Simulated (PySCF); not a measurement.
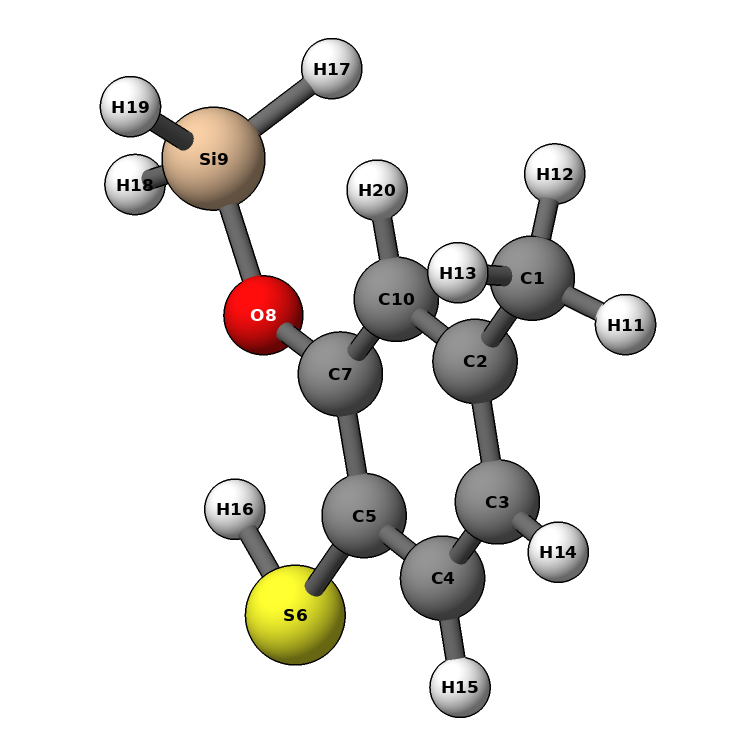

The geometry was computed by an optimisation with GFN2-xTB. No frequency run is at hand to confirm it as a minimum. Method: GIAO PBE0/pcSseg-1 NMR shielding, non-relativistic, gas phase (PySCF 2.14.0). Principal shieldings σ11 ≤ σ22 ≤ σ33, span Ω = σ33 − σ11, skew κ = 3(σiso − σ22)/Ω.

Give the shielding tensors of the S atoms.

| atom | σ11 | σ22 | σ33 | σiso | Ω | κ |
| --- | --- | --- | --- | --- | --- | --- |
| S6 | 364.4 | 596.5 | 784.7 | 581.9 | 420.4 | −0.10 |

Shieldings and span in ppm.

The geometry is semi-empirical. Around Si such bond lengths and angles can be off by a tenth of an ångström or more and by several degrees, and values that hang on the shape move with them.

Time and hardware: the PBE0/pcSseg-1 NMR shielding run behind this (20 atoms in its input) took 76 s of wall time on one thread of Arm Neoverse V1, with a peak memory of 1 GiB. The host was shared with other jobs, which can slow a run.
